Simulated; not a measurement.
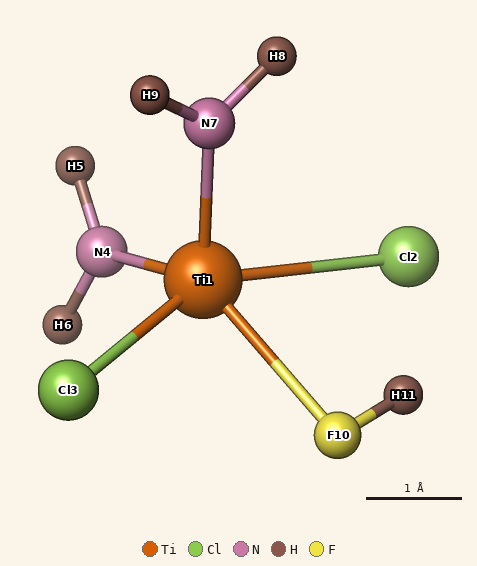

**Figure 1.** The starting structure (ball-and-stick view, seen at a tilt; atoms are numbered from 1 in the order of the input). Sticks mark near contacts.

## Run report: TiN₂H₅Cl₂F, molecular dynamics (part 1 of 4)

The run: molecular dynamics of TiN₂H₅Cl₂F. Method and program: RKS BLYP-D4/def2-SVP.

It belongs to a series of runs on one base structure; here: dynamics from the highest image of the converged band. Figures and captions count atoms from 1; the log counts them from 0 in places.

Input file:
```yaml
crystal:
  periodic: [false, false, false]
  atoms:
    - { symbol: Ti, position_ang: [0.068838, -0.214823, -0.05089] }
    - { symbol: Cl, position_ang: [-0.77562, -0.534626, 2.200884] }
    - { symbol: Cl, position_ang: [1.792989, -0.106843, -1.500558] }
    - { symbol: "N", position_ang: [-0.820275, 1.384098, -0.432688] }
    - { symbol: H, position_ang: [-1.784364, 1.489788, -0.764158] }
    - { symbol: H, position_ang: [-0.366475, 2.303431, -0.353376] }
    - { symbol: "N", position_ang: [-0.991553, -1.538109, -0.807519] }
    - { symbol: H, position_ang: [-1.761279, -1.986251, -0.297768] }
    - { symbol: H, position_ang: [-0.867088, -1.932977, -1.746056] }
    - { symbol: F, position_ang: [1.765533, -0.870206, 1.329962] }
    - { symbol: H, position_ang: [1.085795, -0.928083, 2.046667] }
basis:
  gaussian: { orbitals: def2-SVP }
hamiltonian:
  xc: blyp
  dispersion: d4
md:
  timestep: 0.5
  n_steps: 200
  ensemble: nve
  temperature: 100.0
  initial_velocities: maxwell_boltzmann
  seed: 8516
```

Launched with:
```bash
dft run input.yaml --threads 4 --pin off --max-ram 5120MiB --backend cpu --events-out ev --progress --plain --runs-dir out
```

Output:
```
Engine: dft, aarch64-unknown-linux-gnu
Functional definition: BLYP
  parameter beta = 0.0042
  parameter a = 0.04918
  parameter b = 0.132
  parameter c = 0.2533
  parameter d = 0.349
  exchange = b88_x(beta = beta)
  correlation = lyp_c(a = a, b = b, c = c, d = d)
1552 factors; their error is unknown
mean field evaluation 1: about -53907.9341 eV, gradient 1.0e2 eV
mean field evaluation 2: about -53480.0830 eV, gradient 4.2e2 eV
mean field evaluation 4: about -53844.7970 eV, gradient 2.3e2 eV
mean field evaluation 8: about -53928.7217 eV, gradient 1.9e-1 eV
mean field -53928.72180813 eV, -1981.8439722481 hartree, gradient 1.6e-5 eV, S^2 0.000000; 0 other end points of the search recorded, 0 dependent functions left out
the calculation of the forces begins
reference -53928.72229753 eV, -1981.8439902332 hartree; 42, 42 occupied and 92, 92 virtual orbitals, 1552 factors
md step     0: t =     0.00 fs  T =   100.0 K  F+E_penalty+E_count = -53929.39596902 eV  E_kin = 0.116334 eV  conserved = -53929.27963503 eV  (51 SCF iters)
these checks for a lower state are left out or cut short: starts, cluster_reference, orbital_swaps, neighbouring_geometries, increment
1552 factors; their error is unknown
mean field evaluation 16: about -53928.7203 eV, gradient 5.9e-5 eV
mean field -53928.72029491 eV, -1981.8439166383 hartree, gradient 1.7e-5 eV, S^2 0.000000; 0 other end points of the search recorded, 0 dependent functions left out
the calculation of the forces begins
reference -53928.72078426 eV, -1981.8439346216 hartree; 42, 42 occupied and 92, 92 virtual orbitals, 1552 factors
md step     1: t =     0.50 fs  T =    98.4 K  F+E_penalty+E_count = -53929.39403466 eV  E_kin = 0.114437 eV  conserved = -53929.27959778 eV  (36 SCF iters, 3 dispersion substeps)
[... from here on the SCF iterations and repeated set-up lines of each step are left out, up to the last step ...]
md step     2: t =     1.00 fs  T =    94.0 K  F+E_penalty+E_count = -53929.38881567 eV  E_kin = 0.109327 eV  conserved = -53929.27948870 eV  (35 SCF iters, 3 dispersion substeps)
md step     3: t =     1.50 fs  T =    88.3 K  F+E_penalty+E_count = -53929.38202846 eV  E_kin = 0.102681 eV  conserved = -53929.27934714 eV  (37 SCF iters, 3 dispersion substeps)
md step     4: t =     2.00 fs  T =    83.1 K  F+E_penalty+E_count = -53929.37588039 eV  E_kin = 0.096650 eV  conserved = -53929.27922991 eV  (36 SCF iters, 3 dispersion substeps)
md step     5: t =     2.50 fs  T =    79.9 K  F+E_penalty+E_count = -53929.37219166 eV  E_kin = 0.093005 eV  conserved = -53929.27918623 eV  (37 SCF iters, 3 dispersion substeps)
md step     6: t =     3.00 fs  T =    79.4 K  F+E_penalty+E_count = -53929.37164289 eV  E_kin = 0.092410 eV  conserved = -53929.27923291 eV  (37 SCF iters, 3 dispersion substeps)
md step     7: t =     3.50 fs  T =    80.9 K  F+E_penalty+E_count = -53929.37351521 eV  E_kin = 0.094169 eV  conserved = -53929.27934631 eV  (37 SCF iters, 3 dispersion substeps)
md step     8: t =     4.00 fs  T =    83.0 K  F+E_penalty+E_count = -53929.37605035 eV  E_kin = 0.096575 eV  conserved = -53929.27947489 eV  (37 SCF iters, 3 dispersion substeps)
md step     9: t =     4.50 fs  T =    84.0 K  F+E_penalty+E_count = -53929.37723991 eV  E_kin = 0.097675 eV  conserved = -53929.27956471 eV  (37 SCF iters, 3 dispersion substeps)
md step    10: t =     5.00 fs  T =    82.6 K  F+E_penalty+E_count = -53929.37565481 eV  E_kin = 0.096071 eV  conserved = -53929.27958384 eV  (37 SCF iters, 3 dispersion substeps)
md step    11: t =     5.50 fs  T =    78.6 K  F+E_penalty+E_count = -53929.37095133 eV  E_kin = 0.091420 eV  conserved = -53929.27953165 eV  (37 SCF iters, 3 dispersion substeps)
md step    12: t =     6.00 fs  T =    72.6 K  F+E_penalty+E_count = -53929.36389697 eV  E_kin = 0.084463 eV  conserved = -53929.27943381 eV  (37 SCF iters, 3 dispersion substeps)
md step    13: t =     6.50 fs  T =    65.9 K  F+E_penalty+E_count = -53929.35598323 eV  E_kin = 0.076655 eV  conserved = -53929.27932847 eV  (37 SCF iters, 3 dispersion substeps)
md step    14: t =     7.00 fs  T =    59.8 K  F+E_penalty+E_count = -53929.34883500 eV  E_kin = 0.069584 eV  conserved = -53929.27925127 eV  (37 SCF iters, 3 dispersion substeps)
md step    15: t =     7.50 fs  T =    55.4 K  F+E_penalty+E_count = -53929.34365295 eV  E_kin = 0.064430 eV  conserved = -53929.27922345 eV  (37 SCF iters, 3 dispersion substeps)
md step    16: t =     8.00 fs  T =    53.0 K  F+E_penalty+E_count = -53929.34087330 eV  E_kin = 0.061626 eV  conserved = -53929.27924730 eV  (36 SCF iters, 3 dispersion substeps)
md step    17: t =     8.50 fs  T =    52.3 K  F+E_penalty+E_count = -53929.34012741 eV  E_kin = 0.060820 eV  conserved = -53929.27930724 eV  (36 SCF iters, 3 dispersion substeps)
md step    18: t =     9.00 fs  T =    52.5 K  F+E_penalty+E_count = -53929.34048296 eV  E_kin = 0.061106 eV  conserved = -53929.27937670 eV  (37 SCF iters, 3 dispersion substeps)
md step    19: t =     9.50 fs  T =    52.8 K  F+E_penalty+E_count = -53929.34085889 eV  E_kin = 0.061431 eV  conserved = -53929.27942823 eV  (37 SCF iters, 3 dispersion substeps)
md step    20: t =    10.00 fs  T =    52.4 K  F+E_penalty+E_count = -53929.34045485 eV  E_kin = 0.061011 eV  conserved = -53929.27944381 eV  (37 SCF iters, 3 dispersion substeps)
md step    21: t =    10.50 fs  T =    51.2 K  F+E_penalty+E_count = -53929.33903166 eV  E_kin = 0.059610 eV  conserved = -53929.27942215 eV  (37 SCF iters, 3 dispersion substeps)
md step    22: t =    11.00 fs  T =    49.5 K  F+E_penalty+E_count = -53929.33693195 eV  E_kin = 0.057553 eV  conserved = -53929.27937883 eV  (36 SCF iters, 3 dispersion substeps)
md step    23: t =    11.50 fs  T =    47.7 K  F+E_penalty+E_count = -53929.33483879 eV  E_kin = 0.055500 eV  conserved = -53929.27933879 eV  (36 SCF iters, 3 dispersion substeps)
md step    24: t =    12.00 fs  T =    46.5 K  F+E_penalty+E_count = -53929.33339381 eV  E_kin = 0.054071 eV  conserved = -53929.27932276 eV  (37 SCF iters, 3 dispersion substeps)
md step    25: t =    12.50 fs  T =    46.0 K  F+E_penalty+E_count = -53929.33287739 eV  E_kin = 0.053542 eV  conserved = -53929.27933581 eV  (37 SCF iters, 3 dispersion substeps)
md step    26: t =    13.00 fs  T =    46.2 K  F+E_penalty+E_count = -53929.33312173 eV  E_kin = 0.053756 eV  conserved = -53929.27936606 eV  (37 SCF iters, 3 dispersion substeps)
md step    27: t =    13.50 fs  T =    46.7 K  F+E_penalty+E_count = -53929.33368594 eV  E_kin = 0.054293 eV  conserved = -53929.27939295 eV  (26 SCF iters, 3 dispersion substeps)
md step    28: t =    14.00 fs  T =    47.1 K  F+E_penalty+E_count = -53929.33416540 eV  E_kin = 0.054765 eV  conserved = -53929.27940060 eV  (37 SCF iters, 3 dispersion substeps)
md step    29: t =    14.50 fs  T =    47.3 K  F+E_penalty+E_count = -53929.33443765 eV  E_kin = 0.055051 eV  conserved = -53929.27938621 eV  (37 SCF iters, 3 dispersion substeps)
md step    30: t =    15.00 fs  T =    47.6 K  F+E_penalty+E_count = -53929.33471466 eV  E_kin = 0.055355 eV  conserved = -53929.27935932 eV  (37 SCF iters, 3 dispersion substeps)
md step    31: t =    15.50 fs  T =    48.2 K  F+E_penalty+E_count = -53929.33540679 eV  E_kin = 0.056073 eV  conserved = -53929.27933408 eV  (37 SCF iters, 3 dispersion substeps)
md step    32: t =    16.00 fs  T =    49.5 K  F+E_penalty+E_count = -53929.33690292 eV  E_kin = 0.057580 eV  conserved = -53929.27932285 eV  (37 SCF iters, 3 dispersion substeps)
md step    33: t =    16.50 fs  T =    51.6 K  F+E_penalty+E_count = -53929.33937424 eV  E_kin = 0.060042 eV  conserved = -53929.27933209 eV  (37 SCF iters, 3 dispersion substeps)
md step    34: t =    17.00 fs  T =    54.4 K  F+E_penalty+E_count = -53929.34266655 eV  E_kin = 0.063305 eV  conserved = -53929.27936175 eV  (37 SCF iters, 3 dispersion substeps)
md step    35: t =    17.50 fs  T =    57.5 K  F+E_penalty+E_count = -53929.34629932 eV  E_kin = 0.066894 eV  conserved = -53929.27940518 eV  (36 SCF iters, 3 dispersion substeps)
md step    36: t =    18.00 fs  T =    60.3 K  F+E_penalty+E_count = -53929.34957303 eV  E_kin = 0.070123 eV  conserved = -53929.27944986 eV  (37 SCF iters, 3 dispersion substeps)
md step    37: t =    18.50 fs  T =    62.1 K  F+E_penalty+E_count = -53929.35177219 eV  E_kin = 0.072292 eV  conserved = -53929.27947983 eV  (37 SCF iters, 3 dispersion substeps)
md step    38: t =    19.00 fs  T =    62.7 K  F+E_penalty+E_count = -53929.35242336 eV  E_kin = 0.072943 eV  conserved = -53929.27948007 eV  (37 SCF iters, 3 dispersion substeps)
md step    39: t =    19.50 fs  T =    62.0 K  F+E_penalty+E_count = -53929.35153097 eV  E_kin = 0.072088 eV  conserved = -53929.27944333 eV  (37 SCF iters, 3 dispersion substeps)
md step    40: t =    20.00 fs  T =    60.4 K  F+E_penalty+E_count = -53929.34968505 eV  E_kin = 0.070309 eV  conserved = -53929.27937587 eV  (37 SCF iters, 3 dispersion substeps)
md step    41: t =    20.50 fs  T =    59.0 K  F+E_penalty+E_count = -53929.34795182 eV  E_kin = 0.068652 eV  conserved = -53929.27929940 eV  (37 SCF iters, 3 dispersion substeps)
md step    42: t =    21.00 fs  T =    58.7 K  F+E_penalty+E_count = -53929.34752706 eV  E_kin = 0.068282 eV  conserved = -53929.27924530 eV  (26 SCF iters, 3 dispersion substeps)
md step    43: t =    21.50 fs  T =    60.2 K  F+E_penalty+E_count = -53929.34924723 eV  E_kin = 0.070005 eV  conserved = -53929.27924194 eV  (37 SCF iters, 3 dispersion substeps)
md step    44: t =    22.00 fs  T =    63.5 K  F+E_penalty+E_count = -53929.35315528 eV  E_kin = 0.073855 eV  conserved = -53929.27930027 eV  (37 SCF iters, 3 dispersion substeps)
md step    45: t =    22.50 fs  T =    67.9 K  F+E_penalty+E_count = -53929.35834083 eV  E_kin = 0.078935 eV  conserved = -53929.27940548 eV  (37 SCF iters, 3 dispersion substeps)
md step    46: t =    23.00 fs  T =    71.9 K  F+E_penalty+E_count = -53929.36317876 eV  E_kin = 0.083659 eV  conserved = -53929.27951981 eV  (37 SCF iters, 3 dispersion substeps)
md step    47: t =    23.50 fs  T =    74.2 K  F+E_penalty+E_count = -53929.36591472 eV  E_kin = 0.086317 eV  conserved = -53929.27959784 eV  (37 SCF iters, 3 dispersion substeps)
md step    48: t =    24.00 fs  T =    73.7 K  F+E_penalty+E_count = -53929.36537036 eV  E_kin = 0.085765 eV  conserved = -53929.27960495 eV  (37 SCF iters, 3 dispersion substeps)
md step    49: t =    24.50 fs  T =    70.4 K  F+E_penalty+E_count = -53929.36147231 eV  E_kin = 0.081939 eV  conserved = -53929.27953372 eV  (38 SCF iters, 3 dispersion substeps)
md step    50: t =    25.00 fs  T =    65.3 K  F+E_penalty+E_count = -53929.35535823 eV  E_kin = 0.075949 eV  conserved = -53929.27940929 eV  (37 SCF iters, 3 dispersion substeps)
md step    51: t =    25.50 fs  T =    59.9 K  F+E_penalty+E_count = -53929.34898114 eV  E_kin = 0.069701 eV  conserved = -53929.27928064 eV  (37 SCF iters, 3 dispersion substeps)
md step    52: t =    26.00 fs  T =    56.0 K  F+E_penalty+E_count = -53929.34434903 eV  E_kin = 0.065149 eV  conserved = -53929.27920025 eV  (37 SCF iters, 3 dispersion substeps)
md step    53: t =    26.50 fs  T =    54.6 K  F+E_penalty+E_count = -53929.34271596 eV  E_kin = 0.063516 eV  conserved = -53929.27920000 eV  (29 SCF iters, 3 dispersion substeps)
md step    54: t =    27.00 fs  T =    55.7 K  F+E_penalty+E_count = -53929.34408729 eV  E_kin = 0.064809 eV  conserved = -53929.27927790 eV  (37 SCF iters, 3 dispersion substeps)
md step    55: t =    27.50 fs  T =    58.3 K  F+E_penalty+E_count = -53929.34725265 eV  E_kin = 0.067853 eV  conserved = -53929.27939941 eV  (36 SCF iters, 3 dispersion substeps)
md step    56: t =    28.00 fs  T =    60.9 K  F+E_penalty+E_count = -53929.35031114 eV  E_kin = 0.070795 eV  conserved = -53929.27951576 eV  (37 SCF iters, 3 dispersion substeps)
md step    57: t =    28.50 fs  T =    61.8 K  F+E_penalty+E_count = -53929.35142695 eV  E_kin = 0.071843 eV  conserved = -53929.27958431 eV  (26 SCF iters, 3 dispersion substeps)
md step    58: t =    29.00 fs  T =    60.1 K  F+E_penalty+E_count = -53929.34949960 eV  E_kin = 0.069917 eV  conserved = -53929.27958302 eV  (37 SCF iters, 3 dispersion substeps)
md step    59: t =    29.50 fs  T =    55.9 K  F+E_penalty+E_count = -53929.34451795 eV  E_kin = 0.065003 eV  conserved = -53929.27951525 eV  (37 SCF iters, 3 dispersion substeps)
md step    60: t =    30.00 fs  T =    49.9 K  F+E_penalty+E_count = -53929.33751437 eV  E_kin = 0.058107 eV  conserved = -53929.27940698 eV  (37 SCF iters, 3 dispersion substeps)
md step    61: t =    30.50 fs  T =    43.7 K  F+E_penalty+E_count = -53929.33016581 eV  E_kin = 0.050869 eV  conserved = -53929.27929633 eV  (37 SCF iters, 3 dispersion substeps)
md step    62: t =    31.00 fs  T =    38.7 K  F+E_penalty+E_count = -53929.32419555 eV  E_kin = 0.044975 eV  conserved = -53929.27922080 eV  (37 SCF iters, 3 dispersion substeps)
md step    63: t =    31.50 fs  T =    35.7 K  F+E_penalty+E_count = -53929.32078535 eV  E_kin = 0.041582 eV  conserved = -53929.27920366 eV  (38 SCF iters, 3 dispersion substeps)
md step    64: t =    32.00 fs  T =    35.2 K  F+E_penalty+E_count = -53929.32020837 eV  E_kin = 0.040963 eV  conserved = -53929.27924503 eV  (29 SCF iters, 3 dispersion substeps)
md step    65: t =    32.50 fs  T =    36.5 K  F+E_penalty+E_count = -53929.32181525 eV  E_kin = 0.042490 eV  conserved = -53929.27932566 eV  (37 SCF iters, 3 dispersion substeps)
md step    66: t =    33.00 fs  T =    38.6 K  F+E_penalty+E_count = -53929.32434753 eV  E_kin = 0.044935 eV  conserved = -53929.27941267 eV  (36 SCF iters, 3 dispersion substeps)
md step    67: t =    33.50 fs  T =    40.4 K  F+E_penalty+E_count = -53929.32644055 eV  E_kin = 0.046965 eV  conserved = -53929.27947603 eV  (36 SCF iters, 3 dispersion substeps)
md step    68: t =    34.00 fs  T =    40.9 K  F+E_penalty+E_count = -53929.32709419 eV  E_kin = 0.047596 eV  conserved = -53929.27949846 eV  (37 SCF iters, 3 dispersion substeps)
md step    69: t =    34.50 fs  T =    39.9 K  F+E_penalty+E_count = -53929.32594936 eV  E_kin = 0.046470 eV  conserved = -53929.27947886 eV  (37 SCF iters, 3 dispersion substeps)
md step    70: t =    35.00 fs  T =    37.7 K  F+E_penalty+E_count = -53929.32331298 eV  E_kin = 0.043884 eV  conserved = -53929.27942867 eV  (36 SCF iters, 3 dispersion substeps)
md step    71: t =    35.50 fs  T =    34.9 K  F+E_penalty+E_count = -53929.31998020 eV  E_kin = 0.040614 eV  conserved = -53929.27936575 eV  (37 SCF iters, 3 dispersion substeps)
md step    72: t =    36.00 fs  T =    32.4 K  F+E_penalty+E_count = -53929.31694955 eV  E_kin = 0.037641 eV  conserved = -53929.27930904 eV  (26 SCF iters, 3 dispersion substeps)
md step    73: t =    36.50 fs  T =    30.8 K  F+E_penalty+E_count = -53929.31511875 eV  E_kin = 0.035844 eV  conserved = -53929.27927481 eV  (36 SCF iters, 3 dispersion substeps)
md step    74: t =    37.00 fs  T =    30.7 K  F+E_penalty+E_count = -53929.31502499 eV  E_kin = 0.035751 eV  conserved = -53929.27927350 eV  (38 SCF iters, 3 dispersion substeps)
md step    75: t =    37.50 fs  T =    32.1 K  F+E_penalty+E_count = -53929.31668631 eV  E_kin = 0.037381 eV  conserved = -53929.27930534 eV  (37 SCF iters, 3 dispersion substeps)
md step    76: t =    38.00 fs  T =    34.6 K  F+E_penalty+E_count = -53929.31960560 eV  E_kin = 0.040247 eV  conserved = -53929.27935823 eV  (37 SCF iters, 3 dispersion substeps)
md step    77: t =    38.50 fs  T =    37.4 K  F+E_penalty+E_count = -53929.32296513 eV  E_kin = 0.043554 eV  conserved = -53929.27941097 eV  (37 SCF iters, 3 dispersion substeps)
md step    78: t =    39.00 fs  T =    40.0 K  F+E_penalty+E_count = -53929.32595492 eV  E_kin = 0.046513 eV  conserved = -53929.27944166 eV  (37 SCF iters, 3 dispersion substeps)
md step    79: t =    39.50 fs  T =    41.8 K  F+E_penalty+E_count = -53929.32809421 eV  E_kin = 0.048653 eV  conserved = -53929.27944078 eV  (37 SCF iters, 3 dispersion substeps)
md step    80: t =    40.00 fs  T =    42.9 K  F+E_penalty+E_count = -53929.32937693 eV  E_kin = 0.049962 eV  conserved = -53929.27941453 eV  (37 SCF iters, 3 dispersion substeps)
md step    81: t =    40.50 fs  T =    43.7 K  F+E_penalty+E_count = -53929.33017535 eV  E_kin = 0.050793 eV  conserved = -53929.27938189 eV  (37 SCF iters, 3 dispersion substeps)
md step    82: t =    41.00 fs  T =    44.4 K  F+E_penalty+E_count = -53929.33096138 eV  E_kin = 0.051600 eV  conserved = -53929.27936156 eV  (37 SCF iters, 3 dispersion substeps)
md step    83: t =    41.50 fs  T =    45.3 K  F+E_penalty+E_count = -53929.33201939 eV  E_kin = 0.052657 eV  conserved = -53929.27936287 eV  (36 SCF iters, 3 dispersion substeps)
md step    84: t =    42.00 fs  T =    46.4 K  F+E_penalty+E_count = -53929.33330825 eV  E_kin = 0.053928 eV  conserved = -53929.27938068 eV  (37 SCF iters, 3 dispersion substeps)
md step    85: t =    42.50 fs  T =    47.4 K  F+E_penalty+E_count = -53929.33454225 eV  E_kin = 0.055143 eV  conserved = -53929.27939952 eV  (36 SCF iters, 3 dispersion substeps)
md step    86: t =    43.00 fs  T =    48.2 K  F+E_penalty+E_count = -53929.33542558 eV  E_kin = 0.056022 eV  conserved = -53929.27940371 eV  (36 SCF iters, 3 dispersion substeps)
md step    87: t =    43.50 fs  T =    48.6 K  F+E_penalty+E_count = -53929.33588983 eV  E_kin = 0.056503 eV  conserved = -53929.27938697 eV  (25 SCF iters, 3 dispersion substeps)
md step    88: t =    44.00 fs  T =    48.9 K  F+E_penalty+E_count = -53929.33619042 eV  E_kin = 0.056835 eV  conserved = -53929.27935555 eV  (36 SCF iters, 3 dispersion substeps)
md step    89: t =    44.50 fs  T =    49.4 K  F+E_penalty+E_count = -53929.33680838 eV  E_kin = 0.057484 eV  conserved = -53929.27932481 eV  (37 SCF iters, 3 dispersion substeps)
md step    90: t =    45.00 fs  T =    50.6 K  F+E_penalty+E_count = -53929.33821169 eV  E_kin = 0.058900 eV  conserved = -53929.27931164 eV  (37 SCF iters, 3 dispersion substeps)
md step    91: t =    45.50 fs  T =    52.7 K  F+E_penalty+E_count = -53929.34059712 eV  E_kin = 0.061271 eV  conserved = -53929.27932595 eV  (37 SCF iters, 3 dispersion substeps)
md step    92: t =    46.00 fs  T =    55.3 K  F+E_penalty+E_count = -53929.34373648 eV  E_kin = 0.064369 eV  conserved = -53929.27936701 eV  (37 SCF iters, 3 dispersion substeps)
md step    93: t =    46.50 fs  T =    58.1 K  F+E_penalty+E_count = -53929.34699201 eV  E_kin = 0.067569 eV  conserved = -53929.27942296 eV  (36 SCF iters, 3 dispersion substeps)
md step    94: t =    47.00 fs  T =    60.2 K  F+E_penalty+E_count = -53929.34950073 eV  E_kin = 0.070025 eV  conserved = -53929.27947527 eV  (36 SCF iters, 3 dispersion substeps)
md step    95: t =    47.50 fs  T =    61.0 K  F+E_penalty+E_count = -53929.35046516 eV  E_kin = 0.070960 eV  conserved = -53929.27950474 eV  (36 SCF iters, 3 dispersion substeps)
md step    96: t =    48.00 fs  T =    60.1 K  F+E_penalty+E_count = -53929.34945380 eV  E_kin = 0.069956 eV  conserved = -53929.27949767 eV  (37 SCF iters, 3 dispersion substeps)
md step    97: t =    48.50 fs  T =    57.7 K  F+E_penalty+E_count = -53929.34660504 eV  E_kin = 0.067152 eV  conserved = -53929.27945286 eV  (36 SCF iters, 3 dispersion substeps)
md step    98: t =    49.00 fs  T =    54.4 K  F+E_penalty+E_count = -53929.34264072 eV  E_kin = 0.063257 eV  conserved = -53929.27938346 eV  (35 SCF iters, 3 dispersion substeps)
md step    99: t =    49.50 fs  T =    51.0 K  F+E_penalty+E_count = -53929.33865720 eV  E_kin = 0.059343 eV  conserved = -53929.27931381 eV  (37 SCF iters, 3 dispersion substeps)
```

Time and hardware: the BLYP-D4/def2-SVP dynamics run behind this (11 atoms in its input) took 7.7 min (wall time) on 4 threads of Arm Neoverse V1, with a peak memory of 0.22 GiB. The host was shared, so the time is rough. The program was a development build.
